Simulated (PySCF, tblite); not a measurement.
**C3H8F2SeSi: geometry, infrared bands and NMR shifts**

What infrared bands and NMR shifts should C3H8F2SeSi (`FCCC[Se][SiH2]F`) show?

Computed with tblite 0.8.0 and PySCF 2.14.0, with density-fitted response routines of our own, on a single molecule in the gas phase. Atoms count from 0, in the outputs and in this text.

## 1. Starting geometry

15 atoms, charge 0, multiplicity 1; geometry from: force field or distance geometry start.

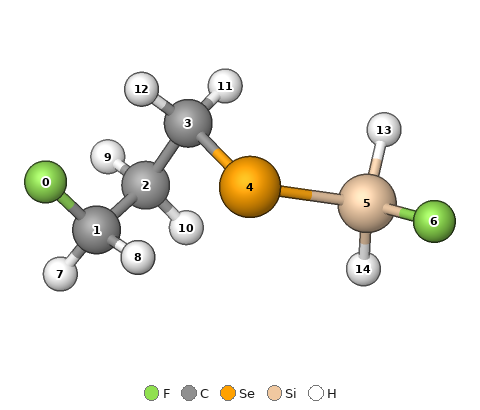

As it starts; fluorine green, carbon grey, selenium orange, silicon light orange, hydrogen white, atoms numbered; sticks join atoms by distance.

## 2. Geometry optimisation with GFN2-xTB

The job: settings as JSON, then the geometry in Å.

```
{"job": {"kind": "relax", "xc": "GFN2-xTB", "basis": "xTB"}, "charge": 0, "multiplicity": 1}
F     -2.701000     1.135400     0.000400
C     -1.944800     0.194700     0.642200
C     -1.122000    -0.652300    -0.333800
C     -0.262500     0.398900    -1.060900
Se     0.786000     1.190800     0.387800
Si     2.675100    -0.086600     0.461600
F      3.873600     0.871200     1.158800
H     -2.653500    -0.473700     1.175700
H     -1.230700     0.706400     1.339100
H     -1.777700    -1.178900    -1.047700
H     -0.519600    -1.346100     0.268400
H      0.369800    -0.107200    -1.821700
H     -0.974700     1.109200    -1.517800
H      3.013400    -0.450000    -0.929500
H      2.464400    -1.303600     1.255600
```

Launch:

```
$ OMP_NUM_THREADS=1 python probes_run.py task.json out
```

The driver reads the jobs from task.json and runs them one after another.

The log of the run:

```text
step      E/eV     max force
  0    -678.55619    2.089
  1    -678.75379    1.482
  2    -678.91391    1.541
  3    -678.97924    0.868
  4    -679.07342    0.588
  5    -679.11117    0.513
  6    -679.14711    0.409
  7    -679.16152    0.318
  8    -679.17389    0.298
  9    -679.18266    0.256
 10    -679.19043    0.247
 11    -679.19717    0.214
 12    -679.20474    0.264
 13    -679.21261    0.282
 14    -679.21910    0.253
 15    -679.22322    0.169
 16    -679.22598    0.124
 17    -679.22814    0.114
 18    -679.22978    0.087
 19    -679.23106    0.095
 20    -679.23234    0.094
 21    -679.23365    0.105
 22    -679.23457    0.078
 23    -679.23500    0.044
 24    -679.23526    0.041
 25    -679.23563    0.074
 26    -679.23623    0.099
 27    -679.23702    0.091
 28    -679.23779    0.082
 29    -679.23844    0.083
 30    -679.23914    0.083
 31    -679.24019    0.103
 32    -679.24165    0.115
 33    -679.24330    0.094
 34    -679.24499    0.119
 35    -679.24694    0.124
 36    -679.24914    0.121
 37    -679.25127    0.100
 38    -679.25300    0.094
 39    -679.25441    0.104
 40    -679.25564    0.084
 41    -679.25666    0.076
 42    -679.25718    0.068
 43    -679.25726    0.085
 44    -679.25772    0.046
 45    -679.25788    0.033
 46    -679.25810    0.029
 47    -679.25822    0.028
 48    -679.25830    0.022
 49    -679.25836    0.023
 50    -679.25842    0.026
 51    -679.25849    0.025
 52    -679.25856    0.020
 53    -679.25860    0.015
 54    -679.25862    0.014
 55    -679.25864    0.012
 56    -679.25865    0.012
 57    -679.25867    0.007
```

Relaxation path: (not every step is listed)

| step | energy from step 0 (eV) | largest force (eV/Å) |
| --- | --- | --- |
| 0 | 0.0000 | 2.0891 |
| 1 | -0.1976 | 1.4818 |
| 2 | -0.3577 | 1.5411 |
| 3 | -0.4230 | 0.8676 |
| 4 | -0.5172 | 0.5877 |
| 5 | -0.5550 | 0.5131 |
| 6 | -0.5909 | 0.4086 |
| 7 | -0.6053 | 0.3185 |
| 8 | -0.6177 | 0.2982 |
| 12 | -0.6486 | 0.2642 |
| 16 | -0.6698 | 0.1243 |
| 20 | -0.6762 | 0.0938 |
| 24 | -0.6791 | 0.0413 |
| 28 | -0.6816 | 0.0822 |
| 32 | -0.6855 | 0.1148 |
| 36 | -0.6929 | 0.1208 |
| 40 | -0.6994 | 0.0843 |
| 44 | -0.7015 | 0.0462 |
| 48 | -0.7021 | 0.0218 |
| 52 | -0.7024 | 0.0195 |
| 53 | -0.7024 | 0.0148 |
| 54 | -0.7024 | 0.0138 |
| 55 | -0.7024 | 0.0122 |
| 56 | -0.7025 | 0.0116 |
| 57 | -0.7025 | 0.0067 |

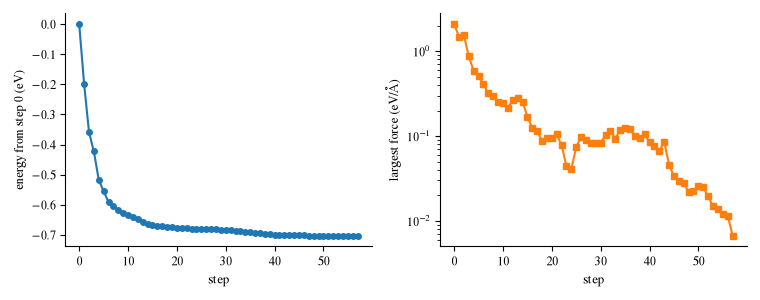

Energy and force, step by step.

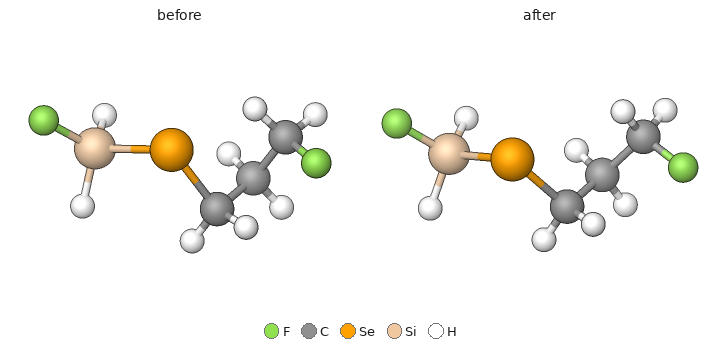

Before and after, at one scale.

Close pairs (by a distance rule), those that changed most:

| bond | before (Å) | after (Å) | change (Å) |
| --- | --- | --- | --- |
| Si5–F6 | 1.685 | 1.599 | -0.086 |
| C3–Se4 | 1.956 | 1.983 | +0.027 |
| C1–H8 | 1.121 | 1.096 | -0.025 |
| Si5–H13 | 1.477 | 1.453 | -0.024 |
| Se4–Si5 | 2.282 | 2.260 | -0.022 |
| C3–H11 | 1.111 | 1.090 | -0.021 |
| C2–C3 | 1.540 | 1.521 | -0.019 |
| C1–H7 | 1.111 | 1.094 | -0.016 |

The end geometry stands in the next job.

## 3. Harmonic vibrations with GFN2-xTB

The job: settings as JSON, then the geometry in Å.

```
{"job": {"kind": "ir", "xc": "GFN2-xTB", "basis": "xTB"}, "charge": 0, "multiplicity": 1}
F     -3.032688     0.732937    -0.096129
C     -2.068221     0.119321     0.664963
C     -1.038505    -0.544978    -0.236897
C     -0.202537     0.481654    -0.985541
Se     1.068907     1.463659     0.176262
Si     2.641320    -0.150726     0.342841
F      3.873526     0.531951     1.099165
H     -2.584693    -0.609808     1.296877
H     -1.608707     0.899927     1.281970
H     -1.565007    -1.165457    -0.966615
H     -0.404751    -1.193427     0.370115
H      0.384916     0.013233    -1.775350
H     -0.847391     1.241966    -1.428268
H      3.135902    -0.553037    -0.963053
H      2.243517    -1.259225     1.197749
```

The log of the run:

```text
mode    cm-1     km/mol
  1      23.6      3.00
  2      31.1      1.63
  3      56.7      3.61
  4      95.2      2.57
  5     147.6      6.18
  6     159.7      1.36
  7     232.3      3.38
  8     350.1      3.35
  9     395.7     38.79
 10     458.6     16.52
 11     475.7     65.15
 12     537.7      3.82
 13     554.7     34.77
 14     704.4    323.25
 15     759.1    394.25
 16     783.0      5.50
 17     847.7    214.06
 18     891.6     11.64
 19     911.6      9.85
 20    1025.4      5.95
 21    1036.9     50.27
 22    1098.5     15.32
 23    1132.0     16.17
 24    1177.6     16.77
 25    1230.4     11.92
 26    1248.2     17.38
 27    1320.2      4.55
 28    1335.5      3.04
 29    1429.7      5.28
 30    1438.7      4.12
 31    1455.6      3.52
 32    2308.4    282.20
 33    2334.1    171.23
 34    2932.5     23.12
 35    2953.0     27.16
 36    2971.0     14.01
 37    2975.9     30.15
 38    2982.8      5.91
 39    2993.3     27.57
```

Which atoms move in the most intense modes:

| cm⁻¹ | km/mol | atoms |
| --- | --- | --- |
| 396 | 38.8 | Si5 67 %, Se4 26 % |
| 476 | 65.2 | H14 39 %, H13 39 %, Si5 14 % |
| 704 | 323.2 | H14 54 %, H13 38 % |
| 759 | 394.2 | H13 49 %, H14 47 % |
| 848 | 214.1 | F6 59 %, Si5 41 % |
| 1037 | 50.3 | C1 27 %, F0 19 %, H12 14 %, H10 11 % |
| 2308 | 282.2 | H14 84 %, H13 12 % |
| 2334 | 171.2 | H13 85 %, H14 13 % |

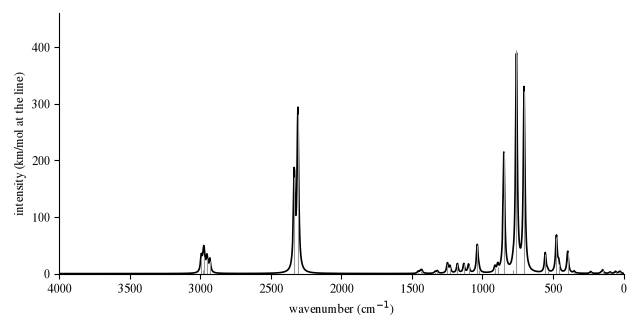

The infrared spectrum from these modes, unscaled. Lines are broadened to a width of 14 cm⁻¹ (Lorentzian).

## 4. NMR shieldings: PBE0/pcSseg-1

Settings changed since step 3:

```diff
@@ -1,2 +1,2 @@
-{"job": {"kind": "ir", "xc": "GFN2-xTB", "basis": "xTB"}, "charge": 0, "multiplicity": 1}
+{"job": {"kind": "nmr", "xc": "PBE0", "basis": "pcSseg-1"}, "charge": 0, "multiplicity": 1}
 F     -3.032688     0.732937    -0.096129
```

With the program's defaults for keys left out, this is: GIAO PBE0/pcSseg-1 NMR shielding, non-relativistic, gas phase.

The log of the run:

```text
coarse grid: 59664 points
cycle   1  E = -3008.8110604116  dE = -4.387e-01  |g| = 9.358e-01  |ddm| = 3.494e+00
cycle   2  E = -3008.7347194886  dE =  7.634e-02  |g| = 1.079e+00  |ddm| = 1.184e+00
cycle   3  E = -3008.8940260898  dE = -1.593e-01  |g| = 2.035e-01  |ddm| = 8.075e-01
cycle   4  E = -3008.8994939456  dE = -5.468e-03  |g| = 3.918e-02  |ddm| = 1.278e-01
cycle   5  E = -3008.8996666031  dE = -1.727e-04  |g| = 1.165e-02  |ddm| = 3.130e-02
cycle   6  E = -3008.8996943854  dE = -2.778e-05  |g| = 2.622e-03  |ddm| = 1.166e-02
cycle   7  E = -3008.8996957299  dE = -1.344e-06  |g| = 9.636e-04  |ddm| = 2.754e-03
final grid: 124808 points
cycle   8  E = -3008.8997131588  dE =  5.708e-08  |g| = 1.247e-03  |ddm| = 2.595e-03
cycle   9  E = -3008.8997128332  dE =  3.256e-07  |g| = 1.686e-03  |ddm| = 2.232e-03
cycle  10  E = -3008.8997135350  dE = -7.018e-07  |g| = 1.333e-04  |ddm| = 1.357e-03
cycle  11  E = -3008.8997135395  dE = -4.525e-09  |g| = 1.037e-05  |ddm| = 1.349e-04
cycle  12  E = -3008.8997135395  dE = -1.910e-11  |g| = 5.117e-06  |ddm| = 1.539e-05
converged SCF energy = -3008.8997135395

GIAO shielding tensors (ppm)
atom      isotropic    diamagn.    paramagn.     s11        s22        s33       span
  0 F      427.633     471.518     -43.885    377.058    435.950    469.891     92.834
  1 C      104.100     243.327    -139.227     69.123     84.031    159.146     90.024
  2 C      148.204     249.055    -100.851    138.821    146.880    158.912     20.092
  3 C      160.661     249.412     -88.751    131.931    167.884    182.169     50.239
  4 Se    1985.438    3001.653   -1016.215   1584.890   1856.071   2515.352    930.462
  5 Si     330.008     876.057    -546.049    285.583    317.989    386.452    100.869
  6 F      392.043     462.639     -70.596    358.993    386.889    430.246     71.252
  7 H       26.896      28.089      -1.194     21.998     27.323     31.366      9.368
  8 H       26.386      29.373      -2.987     21.506     27.507     30.144      8.638
  9 H       29.480      30.103      -0.623     24.821     27.100     36.520     11.700
 10 H       30.577      32.491      -1.914     24.699     31.472     35.559     10.860
 11 H       28.918      31.679      -2.762     21.699     28.324     36.729     15.029
 12 H       28.925      30.541      -1.616     22.507     27.961     36.307     13.800
 13 H       25.684      28.547      -2.864     21.833     24.117     31.102      9.269
 14 H       25.746      29.121      -3.375     21.094     25.146     30.996      9.902
```

Run time: 67 s. Hardware: 1 thread of Arm Neoverse N1, shared host; peak memory 0.78 GiB.

The references, computed at this level on geometries of the same kind, shield at (ppm): 1H TMS 31.72, 13C TMS 186.9, 29Si TMS 349.2, 19F CFCl3 170.9, 77Se Me2Se 1758. Their shielding less the atom's gives the shift. The references are single molecules in the gas phase, so shifts against H2O, NH3, PH3, H3PO4 or CFCl3 are not on the usual liquid scales and can be off by tens of ppm. Atoms listed in one row are averaged.

| atoms | environment | σ (ppm) | δ (ppm) |
| --- | --- | --- | --- |
| C1 | sp3 CH2 bonded to F | 104.1 | 82.8 |
| C2 | sp3 CH2 | 148.2 | 38.7 |
| C3 | sp3 CH2 bonded to Se | 160.7 | 26.3 |
| H13, H14 | hydrogen on a silicon bonded to F, Se | 25.71 | 6.00 |
| H7, H8 | hydrogen on an sp3 CH2 bonded to F | 26.64 | 5.08 |
| H11, H12 | hydrogen on an sp3 CH2 bonded to Se | 28.92 | 2.80 |
| H9, H10 | hydrogen on an sp3 CH2 | 30.03 | 1.69 |
| F6 | fluorine bonded to Si | 392.0 | -221.1 |
| F0 | fluorine on an sp3 carbon | 427.6 | -256.7 |
| Se4 | selenium bonded to C, Si | 1985 | -227 |
| Si5 | silicon bonded to F, Se, 2 H | 330.0 | 19.2 |

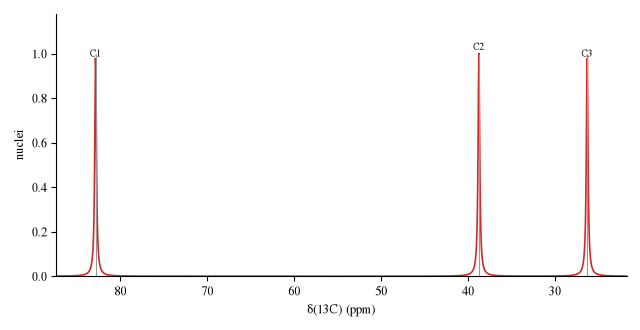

13C lines at the computed shifts, without couplings. Lines are broadened to a width of 0.23 ppm (Lorentzian).

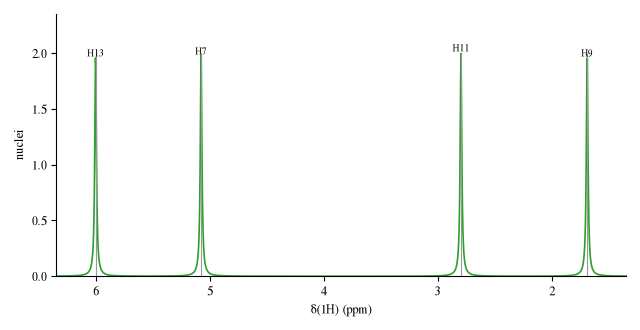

1H lines at the computed shifts, without couplings. Lines are broadened to a width of 0.02 ppm (Lorentzian).

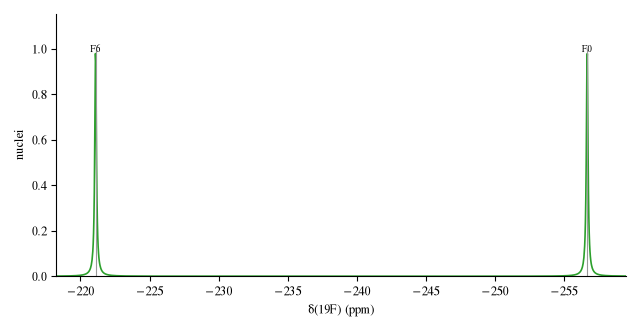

19F lines at the computed shifts, without couplings. Lines are broadened to a width of 0.14 ppm (Lorentzian).

The run also stored atomic charges by several schemes (e):

| atoms | Mulliken | IAO | Hirshfeld | ESP fit |
| --- | --- | --- | --- | --- |
| F0 | -0.34 | -0.33 | -0.12 | -0.23 |
| C1 | 0.17 | 0.04 | 0.02 | 0.05 |
| C2 | -0.26 | -0.27 | -0.08 | 0.05 |
| C3 | -0.32 | -0.36 | -0.07 | -0.47 |
| Se4 | -0.35 | -0.13 | -0.03 | -0.16 |
| Si5 | 0.91 | 0.98 | 0.38 | 0.41 |
| F6 | -0.42 | -0.53 | -0.20 | -0.23 |

Mulliken charges:

F0 -0.34; C1 0.17; C2 -0.26; C3 -0.32; Se4 -0.35; Si5 0.91; F6 -0.42; H7 0.11; H8 0.12; H9 0.14; H10 0.13; H11 0.16; H12 0.18; H13 -0.11; H14 -0.11

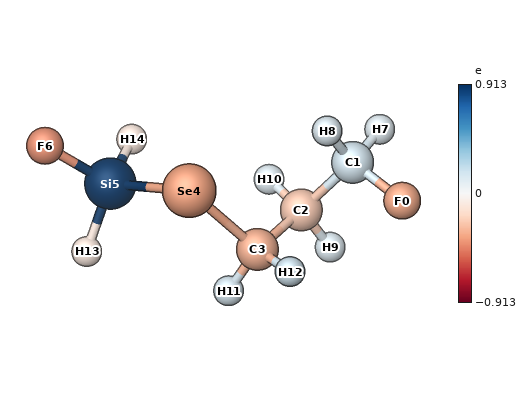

Mulliken charges, as colours on the atoms.

Mayer bond orders: F0–C1 0.88, C1–C2 1.03, C2–C3 0.99, C3–Se4 1.01, Se4–Si5 0.95, Si5–F6 0.93.

Orbitals, density, ELF and potential are computed afterwards from the orbital file.

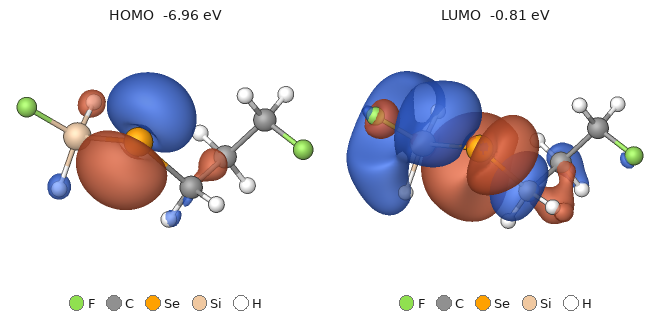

Frontier orbitals at PBE0/pcSseg-1; each surface holds 70 % of the orbital's density, blue and red mark the sign.

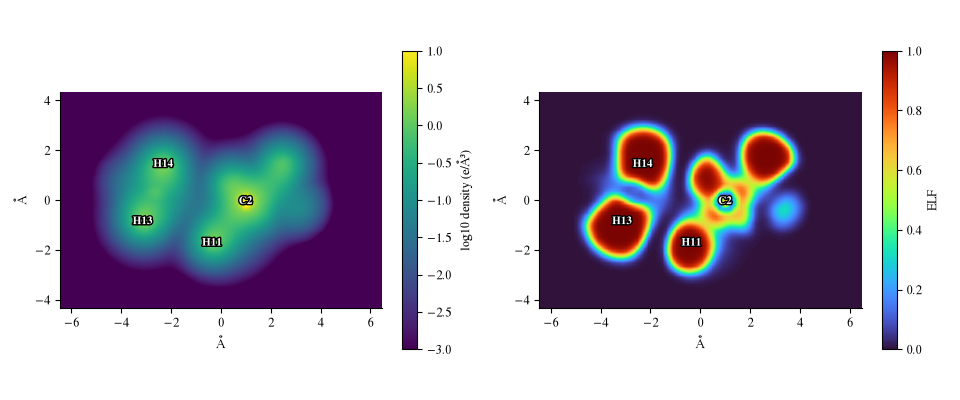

Density (left) and ELF (right) in a plane through or near 4 of the atoms.

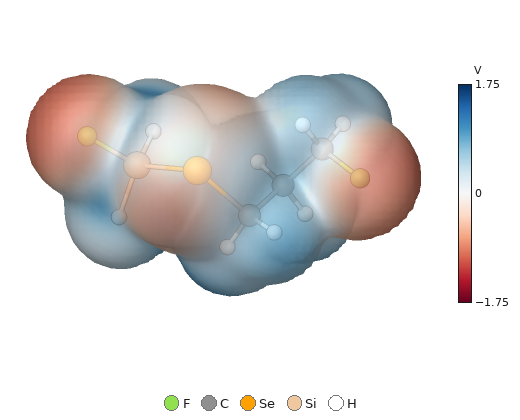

The potential that a unit positive charge feels on the 0.002 e/bohr³ surface, from -0.98 V near F6 to 1.75 V near H13.

## 5. What came out

| quantity | value |
| --- | --- |
| strongest single infrared mode (GFN2-xTB) | 759 cm⁻¹, 394 km/mol |
| zero-point energy (GFN2-xTB) | 65.5 kcal/mol |
| 13C shifts against TMS (PBE0/pcSseg-1) | 82.8, 38.7, 26.3 ppm |
| 1H shifts against TMS (PBE0/pcSseg-1, means over atoms taken as alike) | 6.00, 5.08, 2.80, 1.69 ppm |
| 19F shifts against CFCl3 (PBE0/pcSseg-1) | -221.1, -256.7 ppm |
| 77Se shifts against Me2Se (PBE0/pcSseg-1) | -227 ppm |
| 29Si shifts against TMS (PBE0/pcSseg-1) | 19.2 ppm |
| surface potential, least and greatest | -0.98 V and 1.75 V |

Over 57 steps the energy fell by 0.702 eV; of the close pairs, Si5–F6 changed most, 1.685 to 1.599 Å. No mode is imaginary among the 39: a minimum at this level. The strongest single mode, at 759 cm⁻¹, moves mainly H13 and H14. Unscaled tight-binding wavenumbers are off by several per cent, some by more. Its intensities can rank the bands wrongly. C1 (sp3 CH2 bonded to F) lies farthest downfield among carbon, at 82.8 ppm; pulled downfield by the heteroatom. At PBE0/pcSseg-1: The largest span, 930 ppm, is at Se4, where the paramagnetic term is -1016 ppm. At PBE0/pcSseg-1, counted by nearest atom on the grid, the HOMO lies on Se4 79 %, the LUMO on Se4 21 %; Si5 20 %. Spin-orbit coupling is left out, which matters for shieldings and couplings at and beside the heavy atoms.
